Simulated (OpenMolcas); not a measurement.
**doublet BH2F+ at 3 levels**

Aim: a comparison of 3 runs (UB3LYP/STO-3G, USVWN5/STO-3G, ROCCSD(T)/STO-3G) of doublet BH2F+. 

The calculation is run with OpenMolcas 26.06.

1 further run of the same task is left out (set aside as unsound or not needed).

### 1 The structure to begin with

BH2F+ has 4 atoms, charge +1, and is taken as a doublet. SMILES of the parent species: `BF`. Geometry: relaxed at PBE0-D4/def2-TZVP. That shape belongs to the parent species and isn't relaxed for this state.

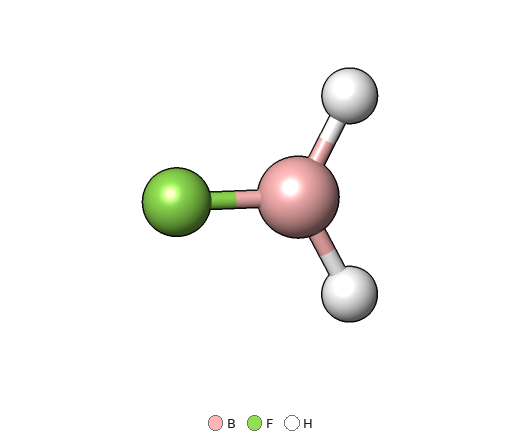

Viewed from a chosen angle; boron pink, fluorine green, hydrogen white.

### 2 A single-point energy at UB3LYP/STO-3G (run 1)

input.xyz reads:

```xyz
4

B     -0.027300    -0.004000    -0.030800
F      1.061200    -0.296700     0.649900
H     -1.012500    -0.649100     0.186200
H      0.034200     0.889600    -0.825600
```

run.inp reads:

```
>>> EXPORT MOLCAS_PRINT=2
&gateway
baslib
$CurrDir
coord
input.xyz
basis
STO-3G
group
NoSym
&seward
gridinput
Grid=UltraFine
End of Grid
&scf
uhf
charge
1
spin
2
ksdft
B3LYP
thresholds
1e-10 1e-07 1e-07 1e-05
prorbitals
1 1
```

The basis set STO-3G is read from a file made from the Basis Set Exchange's data (not shown).

Started as:

```
$ export MOLCAS_MEM=1860
$ pymolcas run.inp > run.log
```

Standard output:

```text
--- Start Module: gateway ---
[...]
--- Stop Module: gateway /rc=_RC_ALL_IS_WELL_ ---
--- Start Module: seward ---
[...]
      Basis functions           12
--- Stop Module: seward /rc=_RC_ALL_IS_WELL_ ---
--- Start Module: scf ---
[...]
       Convergence after  17 Iterations
[...]
::    Total KS-DFT energy                            -123.7774449071
[...]
      Total spin, S                                     0.5022264105
[...]
      Total electronic charge=   15.000000
      Total            charge=    1.000000
[...]
      Dipole Moment (debye):
      Origin of the operator (angstrom)=    0.5894   -0.1698    0.3549
                   X= -2.0973E+00               Y=  5.6420E-01               Z= -1.3118E+00           Total=  2.5373E+00
      Center of Charge (angstrom)
[...]
--- Stop Module: scf /rc=_RC_ALL_IS_WELL_ ---
[...]
```

Wall time 6.6 s (1 thread of Arm Neoverse V1, shared host); peak memory 0.37 GiB.

### 3 A single-point energy at USVWN5/STO-3G (run 2)

input.xyz is that of step 2.

run.inp reads:

```
* BFH2 Kohn-Sham DFT

&GATEWAY
 BasLib = $CurrDir
 Coord = input.xyz
 Basis = STO-3G
 Group = NoSym

&SEWARD
 GridInput
 Grid=UltraFine
 End of Grid

&SCF
 UHF
 Charge = 1
 Spin = 2
 KSDFT = SVWN5
 Thresholds = 1e-10 1e-07 1e-07 1e-05
 PrOrbitals = 1 1
```

The basis set STO-3G is read from a file made from the Basis Set Exchange's data (not shown).

Started as:

```
$ export MOLCAS_MEM=1860
$ pymolcas run.inp > run.log
```

Standard output:

```text
--- Start Module: gateway ---
[...]
--- Stop Module: gateway /rc=_RC_ALL_IS_WELL_ ---
--- Start Module: seward ---
[...]
      Basis functions           12
--- Stop Module: seward /rc=_RC_ALL_IS_WELL_ ---
--- Start Module: scf ---
[...]
       Convergence after  16 Iterations
[...]
::    Total KS-DFT energy                            -122.8305203300
[...]
      Total spin, S                                     0.5007033198
[...]
      Total electronic charge=   15.000000
      Total            charge=    1.000000
[...]
      Dipole Moment (debye):
      Origin of the operator (angstrom)=    0.5894   -0.1698    0.3549
                   X= -2.1314E+00               Y=  5.7336E-01               Z= -1.3331E+00           Total=  2.5785E+00
      Center of Charge (angstrom)
[...]
--- Stop Module: scf /rc=_RC_ALL_IS_WELL_ ---
[...]
```

Run time: 4.5 s. Hardware: 1 thread of Arm Neoverse V1, shared host; peak memory 0.37 GiB.

### 4 A single-point energy at ROCCSD(T)/STO-3G (run 3)

input.xyz is that of step 3.

run.input reads:

```
&GATEWAY
BasLib=$CurrDir
Coord=input.xyz
Basis=STO-3G
Group=NoSym
&SEWARD
&SCF
UHF
Charge=1
Spin=2
Thresholds=1e-10 1e-07 1e-07 1e-05
PrOrbitals=1 1
&RASSCF
FileOrb=$Project.UnaOrb
Spin=2
Nactel=1 0 0
Inactive=7
Ras2=1
OutOrbitals=Canonical
OrbListing=Nothing
&MOTRA
JobIph
Frozen=2
&CCSDT
CCT
Triples=3
Iterations=80
Accuracy=1e-08
Extrapolation=5 4
```

The basis set STO-3G is read from a file made from the Basis Set Exchange's data (not shown).

Started as:

```
$ export MOLCAS_MEM=1860
$ pymolcas run.input > run.log
```

Standard output:

```text
--- Start Module: gateway ---
[...]
--- Stop Module: gateway /rc=_RC_ALL_IS_WELL_ ---
[...]
      Basis functions           12
[...]
       Convergence after  22 Iterations
[...]
::    Total SCF energy                               -123.2372474484
[...]
      Total spin, S                                     0.5055905581
[...]
      Number of active orbitals                  1
[...]
      Spin quantum number                      0.5
[...]
      Active orbitals                            1
[...]
      Number of CSFs                             1
[...]
      Number of root(s) required                 1
[...]
      Convergence after 10 iterations
[...]
      printout of CI-coefficients larger than  0.05 for root  1
      energy=    -123.234114
      conf/sym  1     Coeff  Weight
             1  u   1.00000 1.00000
      Natural orbitals and occupation numbers for root  1
      sym 1:   1.000000
      ************************************************************************************************************************
      *                                                    Final results                                                     *
[...]
::    RASSCF root number  1 Total energy:   -123.23411362
[...]
      Total electronic charge=   15.000000
      Total            charge=    1.000000
[...]
      Dipole Moment (debye):
      Origin of the operator (angstrom)=    0.5894   -0.1698    0.3549
                   X= -1.1022E+00               Y=  2.9644E-01               Z= -6.8929E-01           Total=  1.3333E+00
      Center of Charge (angstrom)
[...]
--- Start Module: motra ---
[...]
      *** WARNING: Default frozen orbitals is overwritten by user input.
      *** Default values:   2
[...]
--- Stop Module: motra /rc=_RC_ALL_IS_WELL_ ---
--- Start Module: ccsdt ---
[...]
      Convergence after                    20  Iterations
      Total energy (diff) :    -123.32248691      -0.00000001
[...]
 METHOD                       : CCSD+T(CCSD)+<T3(1)WT1>+<T3(1)UT2> = CCSD(T)
[...]
       CCSD     =      -123.3224869060619
[...]
--- Stop Module: ccsdt /rc=_RC_ALL_IS_WELL_ ---
[...]
```

Run time: 2.7 s. Hardware: 1 thread of Arm Neoverse V1, shared host; peak memory 0.37 GiB.

### 5 The series

```csv
run,level,integration grid,frozen core orbitals,energy (Eh),HOMO energy (eV),LUMO energy (eV),⟨S²⟩,wall time
1,UB3LYP/STO-3G,UltraFine,–,-123.777445,-18.56,-14.72,0.754,6.6 s
2,USVWN5/STO-3G,UltraFine,–,-122.830520,-16.75,-15.47,0.751,4.5 s
3,ROCCSD(T)/STO-3G,–,2,-123.325173,–,–,–,2.7 s
```

### 6 What came out

```
             quantity          value
  run 3: total energy  -123.32517 Eh
run 3: (T) correction      -2.69 mEh
```

In words: Totals of different functionals can't be ranked against each other. In runs 1, 2, 3 the basis is minimal, so the values are rough. All runs together took 14 s, the longest 6.6 s.
